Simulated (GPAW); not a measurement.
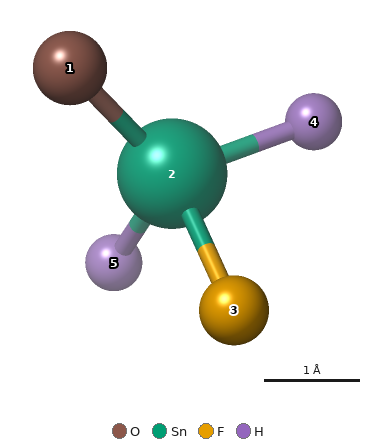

Fig. 1: The structure as given in the input (ball-and-stick view, seen at an oblique angle; atoms are numbered from 1 in the order of the input). Sticks mark near contacts. Bond lengths as drawn: F–Sn 1.94 Å, H–Sn 1.70 Å and O–Sn 1.77 Å.

Property calculation, with input and output: SnH₂OF

- system: SnH₂OF, multiplicity 2
- method: PBE/real-space grid, UKS, scalar-relativistic datasets (GPAW 26.7.0)

The geometry comes from this level: GFN2-xTB.

### Input (molecule_sp.py)
```python
import numpy as np
from ase import Atoms
from ase.units import Debye
from gpaw import GPAW

# Geometry
atoms = Atoms(['O', 'Sn', 'F', 'H', 'H'],
    positions=[[ -0.808570,   0.491000,   1.661780],
               [  0.005850,  -0.015020,   0.169800],
               [ -0.875800,   0.640820,  -1.424070],
               [  0.099270,  -1.662530,  -0.244010],
               [  1.579250,   0.545730,  -0.163500]])
atoms.center(vacuum=4.5)
atoms.set_initial_magnetic_moments([0.333333, 0.333333, 0.333333, 0.0, 0.0])

# Calculator
dft = GPAW(mode='fd',
           occupations={'name': 'fermi-dirac', 'width': 0.0, 'fixmagmom': True},
           maxiter=150,
           xc='PBE',
           symmetry='off',
           h=0.18,
           txt='-')
atoms.calc = dft

energy = atoms.get_potential_energy()
print(f'Energy = {energy:.5f} eV')
forces = atoms.get_forces()
print('Forces (eV/Ang)')
for symbol, f in zip(atoms.symbols, forces):
    print(f'{symbol:2} {f[0]:9.4f} {f[1]:9.4f} {f[2]:9.4f}')
dipole = atoms.get_dipole_moment() / Debye
print(f'Dipole: {np.linalg.norm(dipole):.3f} D')
print('Moments:', atoms.get_magnetic_moments().round(3))
```

Launched with:
```bash
python molecule_sp.py
```

### What the program printed
```
__  _  _
 | _ |_)|_||  |
 |__||  | ||/\| - 26.7.0

units:  Angstrom and eV
cores:  1
OpenMP: False

Versions:
  Python: 3.12.14
  ASE:    3.29.0
  Numpy:  2.5.5
  Scipy:  1.18.1
  Libxc:  7.0.0

        _gpaw.cpython-312-aarch64-linux-gnu.so

Input parameters:
  mode=FD(),
  h=0.18,
  maxiter=150,
  occupations=Occupations(name='fermi-dirac', width=0.0, fixmagmom=True),
  symmetry=Symmetry(point_group=False, time_reversal=False),
  xc=XC(name='PBE')

Diagonalizing LCAO Hamiltonian
Converting LCAO to fd mode
        .---------------------------.
       /|                           |
      / |                           |
     /  |                           |
    /   |                           |
   /    |                           |
  /     |                           |
 *      |                           |
 |      |       O                   |
 |      |                           |
 |      |                           |
 |      |         Sn  H             |
 |      |       FH                  |
 |      |                           |
 |      |                           |
 |      .---------------------------.
 |     /                           /
 |    /                           /
 |   /                           /
 |  /                           /
 | /                           /
 |/                           /
 *---------------------------*

Atoms  # Å, Bohr magnetons
|   | symbol |        x |        y |        z |    initial magnetic moments |
|---|--------|----------|----------|----------|-----------------------------|
| 0 |      O | 4.567230 | 6.653530 | 7.585850 | ( 0.0000,  0.0000,  0.3333) |
| 1 |     Sn | 5.381650 | 6.147510 | 6.093870 | ( 0.0000,  0.0000,  0.3333) |
| 2 |      F | 4.500000 | 6.803350 | 4.500000 | ( 0.0000,  0.0000,  0.3333) |
| 3 |      H | 5.475070 | 4.500000 | 5.680060 | ( 0.0000,  0.0000,  0.0000) |
| 4 |      H | 6.955050 | 6.708260 | 5.760570 | ( 0.0000,  0.0000,  0.0000) |

Unit cell  # Å
| periodic |         x |         y |         z |   lengths |    angles |
|----------|-----------|-----------|-----------|-----------|-----------|
|       no | 11.455050 |  0.000000 |  0.000000 | 11.455050 | 90.000000 |
|       no |  0.000000 | 11.303350 |  0.000000 | 11.303350 | 90.000000 |
|       no |  0.000000 |  0.000000 | 12.085850 | 12.085850 | 90.000000 |

Number of symmetries: 1
Symmetry operations  # r_c * U_cc + t_c -> r_c
|   | kind |            matrix            |
|---|------|------------------------------|
| 0 |  E   |  1, 0, 0,  0, 1, 0,  0, 0, 1 |

BZ-sampling:
  Number of BZ points: 1
  Number of IBZ points: 1

  Monkhorst-Pack size: [1, 1, 1]
  Monkhorst-Pack shift: [0, 0, 0]

K-points  # in reciprocal-cell coordinates
|   |                                coordinates |     weight |
|---|--------------------------------------------|------------|
| 0 | (  0.00000000,   0.00000000,   0.00000000) | 1.00000000 |

Uniform wave function grid shape: (np.int64(63), np.int64(63), np.int64(67))
Spin-components: 2 (collinear spins)
Bands:           19
Projectors:      22
Spin-degeneracy: 1
Datatype:        float64

  Storage: CPU
  Wave functions: 80_840_592 bytes (80_840_592 per core)

Parallelization:
  kpt:    1
  domain: 1
  band:   1

Density:
  Valence electrons: 29.0
  Components: 2
  Grid points: [64 64 68]
  Charge: 0.0  # |e|

Potential:
  Grid points: [64 64 68]

species:
  O:
    name:    Oxygen
    Z:       8.0
    valence: 6
    core:    2
    charge:  0.0  # [|e|]
    file:    O.PBE.gz
    compensation charges:
      type: gauss
      rc: 0.21  # [Å]
      lmax: 2
    cutoffs:
      filter: 1.17  # [Å]
      core: 0.83  # [Å]
    projectors
    | kind |    occ | energy [eV] | rcut [Å] |
    |------|--------|-------------|----------|
    |   2s |  2.000 |     -23.961 |    0.688 |
    |   2p |  4.000 |      -9.029 |    0.598 |
    |    s |        |       3.251 |    0.688 |
    |    p |        |      18.182 |    0.598 |
    |    d |        |       0.000 |    0.619 |

    Using partial waves for O as LCAO basis

  Sn:
    name:    Tin
    Z:       50.0
    valence: 14
    core:    36
    charge:  0.0  # [|e|]
    file:    Sn.PBE.gz
    compensation charges:
      type: gauss
      rc: 0.38  # [Å]
      lmax: 2
    cutoffs:
      filter: 2.23  # [Å]
      core: 2.35  # [Å]
    projectors
    | kind |    occ | energy [eV] | rcut [Å] |
    |------|--------|-------------|----------|
    |   5s |  2.000 |     -10.538 |    1.201 |
    |   5p |  2.000 |      -3.696 |    1.270 |
    |   4d | 10.000 |     -25.845 |    1.185 |
    |    s |        |      16.674 |    1.201 |
    |    p |        |      23.515 |    1.270 |
    |    d |        |       1.367 |    1.185 |

    Using partial waves for Sn as LCAO basis

  F:
    name:    Fluorine
    Z:       9.0
    valence: 7
    core:    2
    charge:  0.0  # [|e|]
    file:    F.PBE.gz
    compensation charges:
      type: gauss
      rc: 0.20  # [Å]
      lmax: 2
    cutoffs:
      filter: 1.14  # [Å]
      core: 0.74  # [Å]
    projectors
    | kind |    occ | energy [eV] | rcut [Å] |
    |------|--------|-------------|----------|
    |   2s |  2.000 |     -29.898 |    0.635 |
    |   2p |  5.000 |     -11.110 |    0.635 |
    |    s |        |      -2.687 |    0.635 |
    |    p |        |      16.102 |    0.635 |
    |    d |        |       0.000 |    0.635 |

    Using partial waves for F as LCAO basis

  H:
    name:    Hydrogen
    Z:       1.0
    valence: 1
    core:    0
    charge:  0.0  # [|e|]
    file:    H.PBE.gz
    compensation charges:
      type: gauss
      rc: 0.15  # [Å]
      lmax: 2
    cutoffs:
      filter: 0.85  # [Å]
      core: 0.53  # [Å]
    projectors
    | kind |    occ | energy [eV] | rcut [Å] |
    |------|--------|-------------|----------|
    |   1s |  1.000 |      -6.494 |    0.476 |
    |    s |        |      20.717 |    0.476 |
    |    p |        |       0.000 |    0.476 |

    Using partial waves for H as LCAO basis

Reference energy: -172790.606718  # eV

eigensolver:
  PPCG
  Converge bands: occupied
  niter=2

density mixing:
  MSR1-Mixer
  Pratt-step length: 0.05
  Maximum mixing coefficient: 0.75
  Old densities: 10
  SVD Regularization: 0.005
  Good broyden scale: 1.0
  Trust region scale: 1.0
  Backstep threshold: 4.0
  History deletion threshold: 6.0
  Fourier metric: weight=20.0, sigma=0.015

occupation numbers:
  Fixed magnetic moment: 1.000
  # Zero width

FastPoissonSolver using
    Stencil: 6*3+1=19 point O(h^6) finite-difference Laplacian
    FFT axes: []
    FST axes: [np.int64(0), np.int64(1), np.int64(2)]

xc functional:
  name: PBE with 2 nearest neighbor stencil
interpolation: tri-quintic # 5. degree polynomial

Initialization done in: 3.242 s

convergence criteria:
- Maximum [total energy] change in last 3 cyles: 0.0005 eV / valence electron
- Maximum integral of absolute [dens]ity change: 0.0001 electrons / valence electron
- Maximum integral of absolute [eigenst]ate change: 4e-08 eV^2 / valence electron
maximum number of iterations: 150

SCF iterations
|iter     |     time |      energy | eigst |  dens |  magmom |
|---------|----------|-------------|-------|-------|---------|
|iter:   1| 00:00:06 |  -21.543912 | +0.71 |       |  +0.9945|
|iter:   2| 00:00:09 |  -20.495902 | -0.29 | -0.76 |  +0.9948|
|iter:   3| 00:00:12 |  -18.985950 | -0.02 | -0.82 |  +0.9964|
|iter:   4| 00:00:15 |  -18.916843 | -0.50 | -1.04 |  +0.9981|
|iter:   5| 00:00:18 |  -18.926293 | -1.07 | -1.36 |  +0.9990|
|iter:   6| 00:00:22 |  -18.921526c| -1.43 | -1.57 |  +0.9996|
|iter:   7| 00:00:25 |  -18.929852c| -1.79 | -1.97 |  +1.0000|
|iter:   8| 00:00:28 |  -18.931138c| -2.75 | -2.48 |  +1.0000|
|iter:   9| 00:00:31 |  -18.931199c| -3.38 | -2.75 |  +1.0000|
|iter:  10| 00:00:34 |  -18.931205c| -3.96 | -3.29 |  +1.0000|
|iter:  11| 00:00:38 |  -18.931207c| -4.96 | -3.88 |  +1.0000|
|iter:  12| 00:00:41 |  -18.931208c| -5.48 | -4.37c|  +1.0000|
|iter:  13| 00:00:44 |  -18.931208c| -5.97 | -4.73c|  +1.0000|
|iter:  14| 00:00:47 |  -18.931208c| -6.49 | -5.11c|  +1.0000|
|iter:  15| 00:00:50 |  -18.931208c| -6.92 | -5.47c|  +1.0000|
|iter:  16| 00:00:53 |  -18.931208c| -7.40c| -5.83c|  +1.0000|

Converged in 16 steps
SCF loop duration: 49.786 s (3.112 s/step)
Energy contributions relative to reference atoms: (reference = -172790.606718)

Energy contributions:
  Kinetic:          42.650768
  Coulomb:         -41.072424
  Zero:              0.406785
  External:          0.000000
  Xc:              -20.916337
  Entropy:           0.000000
  Spinorbit:         0.000000
  ----------------------------
  Free energy:     -18.931208
  Extrapolated:    -18.931208

dipole moment: (0.493298, -0.344606, 0.148463)  # |e|*Ang

Total magnetic moment: (0.000000, 0.000000, 0.999999)

Local magnetic moments
|        x |        y |         z |
|----------|----------|-----------|
| 0.000000 | 0.000000 |  0.422215 |  # O    0
| 0.000000 | 0.000000 | -0.006200 |  # Sn   1
| 0.000000 | 0.000000 |  0.001739 |  # F    2
| 0.000000 | 0.000000 |  0.043131 |  # H    3
| 0.000000 | 0.000000 |  0.044593 |  # H    4

Fermi levels: -8.181, -6.924
Eigenvalues  # (at kpt = [0.000, 0.000, 0.000])
| band index |      eig [eV] | occ [0-1] |      eig [eV] | occ [0-1] |
|------------|---------------|-----------|---------------|-----------|
|          0 |       -28.584 |     1.000 |       -28.574 |     1.000 |
|        ... |               |           |               |           |
|          6 |       -23.395 |     1.000 |       -22.467 |     1.000 |
|          7 |       -13.362 |     1.000 |       -13.152 |     1.000 |
|          8 |       -10.401 |     1.000 |        -9.812 |     1.000 |
|          9 |        -9.917 |     1.000 |        -9.611 |     1.000 |
|         10 |        -9.665 |     1.000 |        -9.375 |     1.000 |
|         11 |        -9.063 |     1.000 |        -8.395 |     1.000 |
|         12 |        -8.541 |     1.000 |        -8.332 |     1.000 |
|         13 |        -8.201 |     1.000 |        -7.769 |     1.000 |
|         14 |        -8.181 |     1.000 |        -6.924 |     0.000 |
|         15 |        -1.937 |     0.000 |        -1.714 |     0.000 |
|         16 |        -1.350 |     0.000 |        -1.293 |     0.000 |
|         17 |        -0.481 |     0.000 |        -0.388 |     0.000 |
|         18 |         0.220 |     0.000 |         0.487 |     0.000 |

Gap: 0.020 eV
Transition (v -> c):
  (s=0, k=0, n=13, [0.00, 0.00, 0.00]) -> (s=0, k=0, n=14, [0.00, 0.00, 0.00])
No difference between direct/indirect transitions
vacuum-level: 0.000  # V
Energy = -18.93121 eV

Forces  # eV/Ang
|        x |        y |        z |
|----------|----------|----------|
| -2.44945 |  1.49745 |  4.39043 |  # O    0
|  2.57870 | -1.59029 | -4.45298 |  # Sn   1
| -0.29188 |  0.22094 | -0.15883 |  # F    2
| -0.12034 | -0.44710 |  0.10851 |  # H    3
|  0.35546 |  0.27137 |  0.13685 |  # H    4

Force computation time: 0.167  # s
Forces (eV/Ang)
O    -2.4495    1.4974    4.3904
Sn    2.5787   -1.5903   -4.4530
F    -0.2919    0.2209   -0.1588
H    -0.1203   -0.4471    0.1085
H     0.3555    0.2714    0.1369
Dipole: 2.977 D
Moments: [ 0.422 -0.006  0.002  0.043  0.045]
```

### Results in brief

```json
{"quantity": "outcome", "value": "converged"}
{"quantity": "energy relative to the program's reference atoms", "value": "−18.9312 eV"}
{"quantity": "largest force", "value": "5.386 eV/Å"}
{"quantity": "dipole moment", "value": "2.98 D"}
{"quantity": "hardware", "value": "1 thread of Arm Neoverse V1, 24 GiB of memory available, shared host"}
{"quantity": "wall time", "value": "54 s"}
{"quantity": "peak memory", "value": "0.96 GiB"}
```
